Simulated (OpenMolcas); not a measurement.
**ROCCSD[T]/def-TZVP run of AlH2SO (SMILES [OH][Al][SH])**

Aim: the vertical ionisation energy of AlH2SO at ROCCSD[T]/def-TZVP, from 2 runs. 

The calculation is run with OpenMolcas 26.06.

2 further runs of the same task are left out: 1 that didn't finish, 1 set aside as unsound or not needed.

## (1) Starting point

AlH2SO has 5 atoms, charge 0, and is taken as a doublet. As SMILES, `[OH][Al][SH]`. The shape comes from GFN2-xTB, which is rough for such elements, and wasn't checked as a minimum. This is one conformer, not always the lowest.

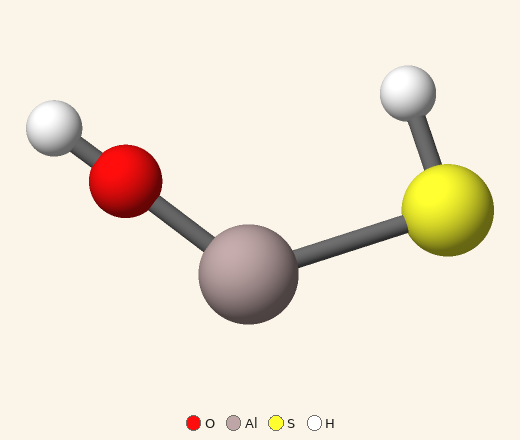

The structure, seen from a chosen angle (oxygen red, aluminium light grey, sulfur yellow, hydrogen white).

## (2) The energy at ROCCSD[T]/def-TZVP

Contents of mol.inp:

```
* AlH2OS CCSD[T]
&gateway
coord
5
angstrom
O       -1.125990      -0.847940      -0.019370
Al       0.505820      -0.896390      -0.221260
S        1.867490       0.899700      -0.054240
H       -2.067240      -0.833340       0.104790
H        0.819910       1.677960       0.190080
basis=def-TZVP
group=NoSym
&seward
&scf
uhf
spin=2
prorbitals=0
&rasscf
fileorb=$Project.UnaOrb
spin=2
nactel=1 0 0
inactive=19
ras2=1
outorbitals=Canonical
orblisting=NoCore
&motra
jobiph
frozen=11
&ccsdt
cct
triples=1
iterations=50
extrapolation=5 4
```

Run with:

```
$ export MOLCAS_MEM=1860
$ pymolcas mol.inp > mol.log
```

Standard output, cut to the lines that bear on the results:

```text
--- Start Module: gateway ---
[...]
--- Stop Module: gateway /rc=_RC_ALL_IS_WELL_ ---
[...]
      Basis functions           75
[...]
       Convergence after  13 Iterations
[...]
::    Total SCF energy                               -715.5835826572
[...]
      Total spin, S                                     0.5024246232
[...]
      Number of active orbitals                  1
[...]
      Spin quantum number                      0.5
[...]
      Active orbitals                            1
[...]
      Number of CSFs                             1
[...]
      Number of root(s) required                 1
[...]
      Convergence after  8 iterations
[...]
      printout of CI-coefficients larger than  0.05 for root  1
      energy=    -715.582519
      conf/sym  1     Coeff  Weight
             1  u   1.00000 1.00000
      Natural orbitals and occupation numbers for root  1
      sym 1:   1.000000
      ************************************************************************************************************************
      *                                                    Final results                                                     *
[...]
::    RASSCF root number  1 Total energy:   -715.58251890
[...]
      Total electronic charge=   39.000000
      Total            charge=   -0.000000
[...]
      Dipole Moment (debye):
      Origin of the operator (angstrom)=    0.7028   -0.1057   -0.1003
                   X= -2.5920E+00               Y= -8.3986E-01               Z=  1.5678E-01           Total=  2.7292E+00
      Quadrupole Moment (debye*angstrom):
[...]
--- Start Module: motra ---
[...]
      *** WARNING: Default frozen orbitals is overwritten by user input.
      *** Default values:   8
[...]
--- Stop Module: motra /rc=_RC_ALL_IS_WELL_ ---
--- Start Module: ccsdt ---
[...]
      Convergence after                    16  Iterations
      Total energy (diff) :    -715.98869926       0.00000005
[...]
       CCSD     =      -715.9886992587702
[...]
--- Stop Module: ccsdt /rc=_RC_ALL_IS_WELL_ ---
[...]
```

Run time: 17 s. Hardware: 1 thread of Intel Xeon Platinum 8488C (Sapphire Rapids), shared host; peak memory 0.43 GiB.

## (3) The singlet cation at the same level

Contents of mol.inp:

```
&GATEWAY
 Coord
 5
 angstrom
 O       -1.125990      -0.847940      -0.019370
 Al       0.505820      -0.896390      -0.221260
 S        1.867490       0.899700      -0.054240
 H       -2.067240      -0.833340       0.104790
 H        0.819910       1.677960       0.190080
 Basis = def-TZVP
 Group = NoSym

&SEWARD

&SCF
 Charge = 1
 PrOrbitals = 0

&RASSCF
 FileOrb = $Project.ScfOrb
 Spin = 1
 Nactel = 0 0 0
 Inactive = 19
 Ras2 = 0
 OutOrbitals = Canonical
 OrbListing = NoCore

&MOTRA
 JobIph
 Frozen = 11

&CCSDT
 CCT
 Triples = 1
 Iterations = 50
 Extrapolation = 5 4
```

Run with:

```
$ export MOLCAS_MEM=1860
$ pymolcas mol.inp > mol.log
```

Standard output, cut to the lines that bear on the results:

```text
--- Start Module: gateway ---
[...]
--- Stop Module: gateway /rc=_RC_ALL_IS_WELL_ ---
[...]
      Basis functions           75
[...]
       Convergence after  16 Iterations
[...]
::    Total SCF energy                               -715.3015236049
[...]
      Total spin, S                                     0.0000000000
[...]
      Number of active orbitals                  0
[...]
      Spin quantum number                      0.0
[...]
      Active orbitals                            0
[...]
      Number of CSFs                             1
[...]
      Number of root(s) required                 1
[...]
      Convergence after  4 iterations
[...]
      Natural orbitals and occupation numbers for root  1
      ************************************************************************************************************************
      *                                                    Final results                                                     *
      ************************************************************************************************************************
[...]
::    RASSCF root number  1 Total energy:   -715.30152360
[...]
      Total electronic charge=   38.000000
      Total            charge=    1.000000
[...]
      Dipole Moment (debye):
      Origin of the operator (angstrom)=    0.7028   -0.1057   -0.1003
                   X= -1.4581E+00               Y= -4.2471E+00               Z= -5.9572E-01           Total=  4.5298E+00
      Center of Charge (angstrom)
[...]
--- Start Module: motra ---
[...]
      *** WARNING: Default frozen orbitals is overwritten by user input.
      *** Default values:   8
[...]
--- Stop Module: motra /rc=_RC_ALL_IS_WELL_ ---
--- Start Module: ccsdt ---
[...]
      Convergence after                    15  Iterations
      Total energy (diff) :    -715.70738819      -0.00000008
[...]
       CCSD     =      -715.7073881870646
[...]
--- Stop Module: ccsdt /rc=_RC_ALL_IS_WELL_ ---
[...]
```

Wall time 14 s (1 thread of Intel Xeon Platinum 8488C (Sapphire Rapids), shared host); peak memory 0.43 GiB.

## (4) Summary of results

Level: ROCCSD[T]/def-TZVP, 11 core orbitals frozen.

| quantity | value |
| --- | --- |
| doublet AlH2SO: total energy | -716.00151 Eh |
| singlet cation: total energy | -715.72194 Eh |
| singlet cation: HOMO energy (Hartree–Fock orbitals) | -15.92 eV |
| singlet cation: LUMO energy (Hartree–Fock orbitals) | -6.98 eV |
| singlet cation: HOMO–LUMO gap (Hartree–Fock orbitals) | 8.94 eV |
| singlet cation: correlation energy (11 core orbitals frozen) | -420.4 mEh |
| vertical ionisation energy (to the singlet cation) | 7.607 eV |

In words: Removing an electron at fixed nuclei costs 7.61 eV (175 kcal/mol). Only the singlet of the ionised species was computed; a triplet could lie lower. Mulliken charges (singlet cation) of the mean-field density run from -0.56 on O1 to +1.15 on Al2.
